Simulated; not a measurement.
Molecular dynamics of GaH$_{3}$BrCl (part 1 of 5)

The run: molecular dynamics of GaH$_{3}$BrCl. Method and program: RKS PBE/def2-SVP.

It belongs to a series of runs on one base structure; here: dynamics from the highest image of the converged band.

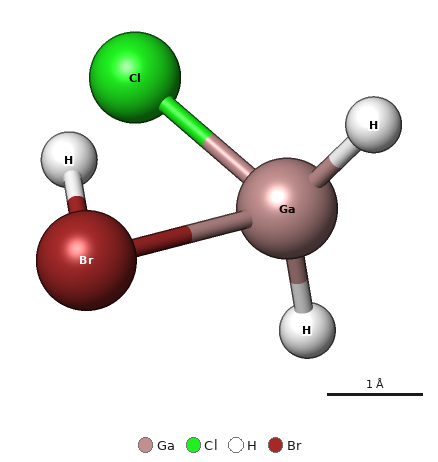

Figure 1. The starting structure (ball-and-stick view, seen at a tilt). Sticks mark near contacts.

### Summary

```csv
quantity,value
outcome,finished
mean temperature over the second half,190 K
trajectory,"200 steps, 100 fs"
ensemble,nve
temperature in the input,300.0 K
time step,0.5 fs
potential energy (last step),−134954.1594 eV
mean-field energy (last step),−134954.1594 eV
largest force (length of the vector) (last step),0.883 eV/Å
hardware,"2 threads of Intel Xeon (Sapphire Rapids), 192 GiB of memory available, shared host"
wall time,5.8 min (CPU time 11 min)
peak memory,0.16 GiB
```

So short a trajectory is not equilibrated.

### Input file
```yaml
crystal:
  periodic: [false, false, false]
  atoms:
    - { symbol: Ga, position_ang: [0.012195, -0.177056, -0.003475] }
    - { symbol: Cl, position_ang: [0.009189, 0.193977, 2.324001] }
    - { symbol: H, position_ang: [1.448245, 0.096442, -0.56031] }
    - { symbol: H, position_ang: [-1.441729, 0.00864, -0.550082] }
    - { symbol: Br, position_ang: [0.091164, -2.672671, 0.853775] }
    - { symbol: H, position_ang: [0.059136, -1.491033, 1.962891] }
basis:
  gaussian: { orbitals: def2-SVP }
hamiltonian:
  xc: pbe
md:
  timestep: 0.5
  n_steps: 200
  ensemble: nve
  temperature: 300.0
  initial_velocities: maxwell_boltzmann
  seed: 6438
```

Launched with:
```bash
dft run input.yaml --threads 2 --pin off --max-ram 3072MiB --backend cpu --events-out ev --progress --plain --runs-dir out
```

### The program's output
```
Engine: dft, x86_64-unknown-linux-gnu
Functional definition: PBE
  parameter kappa = 0.804
  parameter beta = 0.06672455060314922
  exchange = pbe_x(kappa = kappa, mu = beta*pi^2/3)
  correlation = pbe_c(beta = beta)
1069 factors; their error is unknown
mean field evaluation 1: about -134952.9027 eV, gradient 3.1e1 eV
mean field evaluation 2: about -134952.0729 eV, gradient 4.3e1 eV
mean field evaluation 4: about -134954.2992 eV, gradient 1.6e0 eV
mean field evaluation 8: about -134954.3058 eV, gradient 1.4e-1 eV
mean field evaluation 16: about -134954.2208 eV, gradient 5.2e-5 eV
mean field -134954.22084573 eV, -4959.4761408244 hartree, gradient 5.2e-5 eV, S^2 0.000000; 0 other end points of the search recorded, 0 dependent functions left out
the calculation of the forces begins
reference -134954.22088132 eV, -4959.4761421322 hartree; 43, 43 occupied and 54, 54 virtual orbitals, 1069 factors
md step     0: t =     0.00 fs  T =   300.0 K  F+E_penalty+E_count = -134954.22084573 eV  E_kin = 0.155112 eV  conserved = -134954.06573374 eV  (25 SCF iters)
these checks for a lower state are left out or cut short: starts, cluster_reference, orbital_swaps, neighbouring_geometries, increment
1069 factors; their error is unknown
mean field -134954.21869890 eV, -4959.4760619295 hartree, gradient 5.8e-5 eV, S^2 0.000000; 0 other end points of the search recorded, 0 dependent functions left out
the calculation of the forces begins
reference -134954.21873448 eV, -4959.4760632372 hartree; 43, 43 occupied and 54, 54 virtual orbitals, 1069 factors
md step     1: t =     0.50 fs  T =   295.8 K  F+E_penalty+E_count = -134954.21869890 eV  E_kin = 0.152966 eV  conserved = -134954.06573325 eV  (25 SCF iters)
[... from here on the SCF iterations and repeated set-up lines of each step are left out, up to the last step ...]
md step     2: t =     1.00 fs  T =   283.2 K  F+E_penalty+E_count = -134954.21211138 eV  E_kin = 0.146419 eV  conserved = -134954.06569256 eV  (25 SCF iters)
md step     3: t =     1.50 fs  T =   263.4 K  F+E_penalty+E_count = -134954.20179892 eV  E_kin = 0.136186 eV  conserved = -134954.06561260 eV  (25 SCF iters)
md step     4: t =     2.00 fs  T =   239.0 K  F+E_penalty+E_count = -134954.18908779 eV  E_kin = 0.123585 eV  conserved = -134954.06550239 eV  (25 SCF iters)
md step     5: t =     2.50 fs  T =   213.5 K  F+E_penalty+E_count = -134954.17576141 eV  E_kin = 0.110382 eV  conserved = -134954.06537961 eV  (25 SCF iters)
md step     6: t =     3.00 fs  T =   190.5 K  F+E_penalty+E_count = -134954.16378096 eV  E_kin = 0.098514 eV  conserved = -134954.06526732 eV  (25 SCF iters)
md step     7: t =     3.50 fs  T =   173.6 K  F+E_penalty+E_count = -134954.15492513 eV  E_kin = 0.089736 eV  conserved = -134954.06518882 eV  (25 SCF iters)
md step     8: t =     4.00 fs  T =   164.9 K  F+E_penalty+E_count = -134954.15042951 eV  E_kin = 0.085268 eV  conserved = -134954.06516178 eV  (24 SCF iters)
md step     9: t =     4.50 fs  T =   165.4 K  F+E_penalty+E_count = -134954.15072068 eV  E_kin = 0.085529 eV  conserved = -134954.06519170 eV  (25 SCF iters)
md step    10: t =     5.00 fs  T =   174.2 K  F+E_penalty+E_count = -134954.15532821 eV  E_kin = 0.090057 eV  conserved = -134954.06527148 eV  (26 SCF iters)
md step    11: t =     5.50 fs  T =   188.8 K  F+E_penalty+E_count = -134954.16299685 eV  E_kin = 0.097614 eV  conserved = -134954.06538269 eV  (25 SCF iters)
md step    12: t =     6.00 fs  T =   205.9 K  F+E_penalty+E_count = -134954.17196734 eV  E_kin = 0.106466 eV  conserved = -134954.06550126 eV  (25 SCF iters)
md step    13: t =     6.50 fs  T =   221.9 K  F+E_penalty+E_count = -134954.18034293 eV  E_kin = 0.114738 eV  conserved = -134954.06560516 eV  (25 SCF iters)
md step    14: t =     7.00 fs  T =   233.6 K  F+E_penalty+E_count = -134954.18644020 eV  E_kin = 0.120763 eV  conserved = -134954.06567731 eV  (25 SCF iters)
md step    15: t =     7.50 fs  T =   238.6 K  F+E_penalty+E_count = -134954.18905477 eV  E_kin = 0.123345 eV  conserved = -134954.06571003 eV  (25 SCF iters)
md step    16: t =     8.00 fs  T =   235.8 K  F+E_penalty+E_count = -134954.18759626 eV  E_kin = 0.121893 eV  conserved = -134954.06570287 eV  (25 SCF iters)
md step    17: t =     8.50 fs  T =   225.2 K  F+E_penalty+E_count = -134954.18210114 eV  E_kin = 0.116439 eV  conserved = -134954.06566212 eV  (25 SCF iters)
md step    18: t =     9.00 fs  T =   208.0 K  F+E_penalty+E_count = -134954.17314585 eV  E_kin = 0.107549 eV  conserved = -134954.06559699 eV  (26 SCF iters)
md step    19: t =     9.50 fs  T =   186.0 K  F+E_penalty+E_count = -134954.16170394 eV  E_kin = 0.096186 eV  conserved = -134954.06551825 eV  (26 SCF iters)
md step    20: t =    10.00 fs  T =   161.6 K  F+E_penalty+E_count = -134954.14898182 eV  E_kin = 0.083544 eV  conserved = -134954.06543743 eV  (25 SCF iters)
md step    21: t =    10.50 fs  T =   137.1 K  F+E_penalty+E_count = -134954.13625434 eV  E_kin = 0.070894 eV  conserved = -134954.06536009 eV  (25 SCF iters)
md step    22: t =    11.00 fs  T =   115.0 K  F+E_penalty+E_count = -134954.12473651 eV  E_kin = 0.059442 eV  conserved = -134954.06529421 eV  (25 SCF iters)
md step    23: t =    11.50 fs  T =    97.1 K  F+E_penalty+E_count = -134954.11546977 eV  E_kin = 0.050225 eV  conserved = -134954.06524483 eV  (25 SCF iters)
md step    24: t =    12.00 fs  T =    85.2 K  F+E_penalty+E_count = -134954.10924477 eV  E_kin = 0.044029 eV  conserved = -134954.06521565 eV  (21 SCF iters)
md step    25: t =    12.50 fs  T =    80.0 K  F+E_penalty+E_count = -134954.10654586 eV  E_kin = 0.041340 eV  conserved = -134954.06520600 eV  (21 SCF iters)
md step    26: t =    13.00 fs  T =    81.8 K  F+E_penalty+E_count = -134954.10752839 eV  E_kin = 0.042311 eV  conserved = -134954.06521783 eV  (21 SCF iters)
md step    27: t =    13.50 fs  T =    90.4 K  F+E_penalty+E_count = -134954.11200297 eV  E_kin = 0.046754 eV  conserved = -134954.06524900 eV  (25 SCF iters)
md step    28: t =    14.00 fs  T =   104.7 K  F+E_penalty+E_count = -134954.11945314 eV  E_kin = 0.054153 eV  conserved = -134954.06530024 eV  (26 SCF iters)
md step    29: t =    14.50 fs  T =   123.2 K  F+E_penalty+E_count = -134954.12905935 eV  E_kin = 0.063692 eV  conserved = -134954.06536757 eV  (26 SCF iters)
md step    30: t =    15.00 fs  T =   143.7 K  F+E_penalty+E_count = -134954.13975639 eV  E_kin = 0.074312 eV  conserved = -134954.06544475 eV  (25 SCF iters)
md step    31: t =    15.50 fs  T =   164.0 K  F+E_penalty+E_count = -134954.15031981 eV  E_kin = 0.084793 eV  conserved = -134954.06552727 eV  (25 SCF iters)
md step    32: t =    16.00 fs  T =   181.5 K  F+E_penalty+E_count = -134954.15947101 eV  E_kin = 0.093866 eV  conserved = -134954.06560524 eV  (25 SCF iters)
md step    33: t =    16.50 fs  T =   194.1 K  F+E_penalty+E_count = -134954.16602283 eV  E_kin = 0.100355 eV  conserved = -134954.06566833 eV  (25 SCF iters)
md step    34: t =    17.00 fs  T =   199.9 K  F+E_penalty+E_count = -134954.16904124 eV  E_kin = 0.103336 eV  conserved = -134954.06570557 eV  (25 SCF iters)
md step    35: t =    17.50 fs  T =   197.9 K  F+E_penalty+E_count = -134954.16801261 eV  E_kin = 0.102305 eV  conserved = -134954.06570749 eV  (26 SCF iters)
md step    36: t =    18.00 fs  T =   188.2 K  F+E_penalty+E_count = -134954.16298637 eV  E_kin = 0.097317 eV  conserved = -134954.06566932 eV  (25 SCF iters)
md step    37: t =    18.50 fs  T =   172.2 K  F+E_penalty+E_count = -134954.15465096 eV  E_kin = 0.089060 eV  conserved = -134954.06559133 eV  (25 SCF iters)
md step    38: t =    19.00 fs  T =   152.5 K  F+E_penalty+E_count = -134954.14431109 eV  E_kin = 0.078829 eV  conserved = -134954.06548256 eV  (25 SCF iters)
md step    39: t =    19.50 fs  T =   132.2 K  F+E_penalty+E_count = -134954.13373398 eV  E_kin = 0.068373 eV  conserved = -134954.06536116 eV  (26 SCF iters)
md step    40: t =    20.00 fs  T =   115.3 K  F+E_penalty+E_count = -134954.12486695 eV  E_kin = 0.059617 eV  conserved = -134954.06525018 eV  (25 SCF iters)
md step    41: t =    20.50 fs  T =   105.0 K  F+E_penalty+E_count = -134954.11947431 eV  E_kin = 0.054301 eV  conserved = -134954.06517331 eV  (26 SCF iters)
md step    42: t =    21.00 fs  T =   103.7 K  F+E_penalty+E_count = -134954.11877171 eV  E_kin = 0.053623 eV  conserved = -134954.06514834 eV  (24 SCF iters)
md step    43: t =    21.50 fs  T =   112.1 K  F+E_penalty+E_count = -134954.12315641 eV  E_kin = 0.057976 eV  conserved = -134954.06518084 eV  (24 SCF iters)
md step    44: t =    22.00 fs  T =   129.3 K  F+E_penalty+E_count = -134954.13211602 eV  E_kin = 0.066852 eV  conserved = -134954.06526378 eV  (24 SCF iters)
md step    45: t =    22.50 fs  T =   152.7 K  F+E_penalty+E_count = -134954.14433948 eV  E_kin = 0.078960 eV  conserved = -134954.06537934 eV  (24 SCF iters)
md step    46: t =    23.00 fs  T =   178.9 K  F+E_penalty+E_count = -134954.15799635 eV  E_kin = 0.092493 eV  conserved = -134954.06550299 eV  (24 SCF iters)
md step    47: t =    23.50 fs  T =   204.0 K  F+E_penalty+E_count = -134954.17110654 eV  E_kin = 0.105494 eV  conserved = -134954.06561248 eV  (24 SCF iters)
md step    48: t =    24.00 fs  T =   224.8 K  F+E_penalty+E_count = -134954.18189511 eV  E_kin = 0.116205 eV  conserved = -134954.06569030 eV  (24 SCF iters)
md step    49: t =    24.50 fs  T =   238.5 K  F+E_penalty+E_count = -134954.18906446 eV  E_kin = 0.123336 eV  conserved = -134954.06572814 eV  (24 SCF iters)
md step    50: t =    25.00 fs  T =   244.1 K  F+E_penalty+E_count = -134954.19193758 eV  E_kin = 0.126212 eV  conserved = -134954.06572557 eV  (24 SCF iters)
md step    51: t =    25.50 fs  T =   241.4 K  F+E_penalty+E_count = -134954.19047674 eV  E_kin = 0.124789 eV  conserved = -134954.06568789 eV  (25 SCF iters)
md step    52: t =    26.00 fs  T =   231.3 K  F+E_penalty+E_count = -134954.18520446 eV  E_kin = 0.119580 eV  conserved = -134954.06562464 eV  (24 SCF iters)
md step    53: t =    26.50 fs  T =   215.7 K  F+E_penalty+E_count = -134954.17706177 eV  E_kin = 0.111515 eV  conserved = -134954.06554638 eV  (24 SCF iters)
md step    54: t =    27.00 fs  T =   196.9 K  F+E_penalty+E_count = -134954.16724489 eV  E_kin = 0.101780 eV  conserved = -134954.06546497 eV  (24 SCF iters)
md step    55: t =    27.50 fs  T =   177.3 K  F+E_penalty+E_count = -134954.15703691 eV  E_kin = 0.091651 eV  conserved = -134954.06538612 eV  (24 SCF iters)
md step    56: t =    28.00 fs  T =   159.3 K  F+E_penalty+E_count = -134954.14767514 eV  E_kin = 0.082357 eV  conserved = -134954.06531845 eV  (24 SCF iters)
md step    57: t =    28.50 fs  T =   145.0 K  F+E_penalty+E_count = -134954.14023131 eV  E_kin = 0.074963 eV  conserved = -134954.06526799 eV  (24 SCF iters)
md step    58: t =    29.00 fs  T =   135.9 K  F+E_penalty+E_count = -134954.13552493 eV  E_kin = 0.070290 eV  conserved = -134954.06523541 eV  (24 SCF iters)
md step    59: t =    29.50 fs  T =   133.2 K  F+E_penalty+E_count = -134954.13407530 eV  E_kin = 0.068851 eV  conserved = -134954.06522397 eV  (24 SCF iters)
md step    60: t =    30.00 fs  T =   137.0 K  F+E_penalty+E_count = -134954.13606535 eV  E_kin = 0.070831 eV  conserved = -134954.06523396 eV  (24 SCF iters)
md step    61: t =    30.50 fs  T =   147.1 K  F+E_penalty+E_count = -134954.14133590 eV  E_kin = 0.076071 eV  conserved = -134954.06526446 eV  (24 SCF iters)
md step    62: t =    31.00 fs  T =   162.6 K  F+E_penalty+E_count = -134954.14939904 eV  E_kin = 0.084085 eV  conserved = -134954.06531369 eV  (25 SCF iters)
md step    63: t =    31.50 fs  T =   182.0 K  F+E_penalty+E_count = -134954.15947066 eV  E_kin = 0.094093 eV  conserved = -134954.06537788 eV  (26 SCF iters)
md step    64: t =    32.00 fs  T =   203.2 K  F+E_penalty+E_count = -134954.17052615 eV  E_kin = 0.105074 eV  conserved = -134954.06545183 eV  (25 SCF iters)
md step    65: t =    32.50 fs  T =   224.1 K  F+E_penalty+E_count = -134954.18138038 eV  E_kin = 0.115850 eV  conserved = -134954.06553032 eV  (25 SCF iters)
md step    66: t =    33.00 fs  T =   242.1 K  F+E_penalty+E_count = -134954.19079039 eV  E_kin = 0.125184 eV  conserved = -134954.06560653 eV  (25 SCF iters)
md step    67: t =    33.50 fs  T =   255.1 K  F+E_penalty+E_count = -134954.19758189 eV  E_kin = 0.131912 eV  conserved = -134954.06566978 eV  (25 SCF iters)
md step    68: t =    34.00 fs  T =   261.3 K  F+E_penalty+E_count = -134954.20080168 eV  E_kin = 0.135092 eV  conserved = -134954.06571011 eV  (25 SCF iters)
md step    69: t =    34.50 fs  T =   259.5 K  F+E_penalty+E_count = -134954.19987193 eV  E_kin = 0.134154 eV  conserved = -134954.06571823 eV  (26 SCF iters)
md step    70: t =    35.00 fs  T =   249.6 K  F+E_penalty+E_count = -134954.19472936 eV  E_kin = 0.129041 eV  conserved = -134954.06568819 eV  (26 SCF iters)
md step    71: t =    35.50 fs  T =   232.7 K  F+E_penalty+E_count = -134954.18591331 eV  E_kin = 0.120294 eV  conserved = -134954.06561941 eV  (25 SCF iters)
md step    72: t =    36.00 fs  T =   210.9 K  F+E_penalty+E_count = -134954.17456757 eV  E_kin = 0.109049 eV  conserved = -134954.06551867 eV  (25 SCF iters)
md step    73: t =    36.50 fs  T =   187.5 K  F+E_penalty+E_count = -134954.16232590 eV  E_kin = 0.096926 eV  conserved = -134954.06540026 eV  (26 SCF iters)
md step    74: t =    37.00 fs  T =   165.9 K  F+E_penalty+E_count = -134954.15107789 eV  E_kin = 0.085793 eV  conserved = -134954.06528537 eV  (25 SCF iters)
md step    75: t =    37.50 fs  T =   149.8 K  F+E_penalty+E_count = -134954.14264028 eV  E_kin = 0.077443 eV  conserved = -134954.06519696 eV  (25 SCF iters)
md step    76: t =    38.00 fs  T =   141.7 K  F+E_penalty+E_count = -134954.13840362 eV  E_kin = 0.073249 eV  conserved = -134954.06515443 eV  (25 SCF iters)
md step    77: t =    38.50 fs  T =   142.9 K  F+E_penalty+E_count = -134954.13903944 eV  E_kin = 0.073873 eV  conserved = -134954.06516666 eV  (25 SCF iters)
md step    78: t =    39.00 fs  T =   153.0 K  F+E_penalty+E_count = -134954.14435586 eV  E_kin = 0.079125 eV  conserved = -134954.06523131 eV  (25 SCF iters)
md step    79: t =    39.50 fs  T =   170.2 K  F+E_penalty+E_count = -134954.15333721 eV  E_kin = 0.088003 eV  conserved = -134954.06533389 eV  (25 SCF iters)
md step    80: t =    40.00 fs  T =   191.3 K  F+E_penalty+E_count = -134954.16436225 eV  E_kin = 0.098909 eV  conserved = -134954.06545369 eV  (25 SCF iters)
md step    81: t =    40.50 fs  T =   212.7 K  F+E_penalty+E_count = -134954.17553070 eV  E_kin = 0.109964 eV  conserved = -134954.06556715 eV  (25 SCF iters)
md step    82: t =    41.00 fs  T =   230.9 K  F+E_penalty+E_count = -134954.18501969 eV  E_kin = 0.119363 eV  conserved = -134954.06565622 eV  (25 SCF iters)
md step    83: t =    41.50 fs  T =   243.1 K  F+E_penalty+E_count = -134954.19137838 eV  E_kin = 0.125670 eV  conserved = -134954.06570858 eV  (25 SCF iters)
md step    84: t =    42.00 fs  T =   247.6 K  F+E_penalty+E_count = -134954.19372088 eV  E_kin = 0.128000 eV  conserved = -134954.06572062 eV  (26 SCF iters)
md step    85: t =    42.50 fs  T =   243.9 K  F+E_penalty+E_count = -134954.19179356 eV  E_kin = 0.126098 eV  conserved = -134954.06569529 eV  (25 SCF iters)
md step    86: t =    43.00 fs  T =   232.7 K  F+E_penalty+E_count = -134954.18593590 eV  E_kin = 0.120296 eV  conserved = -134954.06564022 eV  (25 SCF iters)
md step    87: t =    43.50 fs  T =   215.5 K  F+E_penalty+E_count = -134954.17696452 eV  E_kin = 0.111399 eV  conserved = -134954.06556588 eV  (25 SCF iters)
md step    88: t =    44.00 fs  T =   194.4 K  F+E_penalty+E_count = -134954.16601526 eV  E_kin = 0.100531 eV  conserved = -134954.06548421 eV  (25 SCF iters)
md step    89: t =    44.50 fs  T =   172.1 K  F+E_penalty+E_count = -134954.15436943 eV  E_kin = 0.088967 eV  conserved = -134954.06540276 eV  (25 SCF iters)
md step    90: t =    45.00 fs  T =   150.8 K  F+E_penalty+E_count = -134954.14330308 eV  E_kin = 0.077972 eV  conserved = -134954.06533115 eV  (25 SCF iters)
md step    91: t =    45.50 fs  T =   132.8 K  F+E_penalty+E_count = -134954.13395067 eV  E_kin = 0.068675 eV  conserved = -134954.06527612 eV  (25 SCF iters)
md step    92: t =    46.00 fs  T =   119.8 K  F+E_penalty+E_count = -134954.12720484 eV  E_kin = 0.061966 eV  conserved = -134954.06523891 eV  (25 SCF iters)
md step    93: t =    46.50 fs  T =   113.0 K  F+E_penalty+E_count = -134954.12366051 eV  E_kin = 0.058438 eV  conserved = -134954.06522262 eV  (21 SCF iters)
md step    94: t =    47.00 fs  T =   112.9 K  F+E_penalty+E_count = -134954.12357884 eV  E_kin = 0.058352 eV  conserved = -134954.06522731 eV  (21 SCF iters)
md step    95: t =    47.50 fs  T =   119.2 K  F+E_penalty+E_count = -134954.12688520 eV  E_kin = 0.061633 eV  conserved = -134954.06525199 eV  (25 SCF iters)
md step    96: t =    48.00 fs  T =   131.3 K  F+E_penalty+E_count = -134954.13318617 eV  E_kin = 0.067892 eV  conserved = -134954.06529450 eV  (25 SCF iters)
md step    97: t =    48.50 fs  T =   147.9 K  F+E_penalty+E_count = -134954.14180256 eV  E_kin = 0.076452 eV  conserved = -134954.06535072 eV  (25 SCF iters)
md step    98: t =    49.00 fs  T =   167.1 K  F+E_penalty+E_count = -134954.15182299 eV  E_kin = 0.086404 eV  conserved = -134954.06541946 eV  (25 SCF iters)
md step    99: t =    49.50 fs  T =   187.0 K  F+E_penalty+E_count = -134954.16216054 eV  E_kin = 0.096666 eV  conserved = -134954.06549458 eV  (25 SCF iters)
md step   100: t =    50.00 fs  T =   205.1 K  F+E_penalty+E_count = -134954.17163909 eV  E_kin = 0.106071 eV  conserved = -134954.06556848 eV  (25 SCF iters)
md step   101: t =    50.50 fs  T =   219.5 K  F+E_penalty+E_count = -134954.17910224 eV  E_kin = 0.113467 eV  conserved = -134954.06563572 eV  (25 SCF iters)
md step   102: t =    51.00 fs  T =   227.9 K  F+E_penalty+E_count = -134954.18353326 eV  E_kin = 0.117847 eV  conserved = -134954.06568584 eV  (25 SCF iters)
md step   103: t =    51.50 fs  T =   229.2 K  F+E_penalty+E_count = -134954.18420380 eV  E_kin = 0.118494 eV  conserved = -134954.06570952 eV  (25 SCF iters)
md step   104: t =    52.00 fs  T =   222.6 K  F+E_penalty+E_count = -134954.18081628 eV  E_kin = 0.115117 eV  conserved = -134954.06569886 eV  (25 SCF iters)
md step   105: t =    52.50 fs  T =   208.8 K  F+E_penalty+E_count = -134954.17362080 eV  E_kin = 0.107971 eV  conserved = -134954.06565010 eV  (25 SCF iters)
md step   106: t =    53.00 fs  T =   189.4 K  F+E_penalty+E_count = -134954.16346710 eV  E_kin = 0.097902 eV  conserved = -134954.06556540 eV  (26 SCF iters)
md step   107: t =    53.50 fs  T =   166.9 K  F+E_penalty+E_count = -134954.15175880 eV  E_kin = 0.086303 eV  conserved = -134954.06545547 eV  (25 SCF iters)
md step   108: t =    54.00 fs  T =   145.0 K  F+E_penalty+E_count = -134954.14028270 eV  E_kin = 0.074945 eV  conserved = -134954.06533726 eV  (25 SCF iters)
md step   109: t =    54.50 fs  T =   127.1 K  F+E_penalty+E_count = -134954.13092906 eV  E_kin = 0.065695 eV  conserved = -134954.06523416 eV  (25 SCF iters)
md step   110: t =    55.00 fs  T =   116.4 K  F+E_penalty+E_count = -134954.12533765 eV  E_kin = 0.060170 eV  conserved = -134954.06516739 eV  (25 SCF iters)
md step   111: t =    55.50 fs  T =   114.9 K  F+E_penalty+E_count = -134954.12456226 eV  E_kin = 0.059410 eV  conserved = -134954.06515266 eV  (25 SCF iters)
```
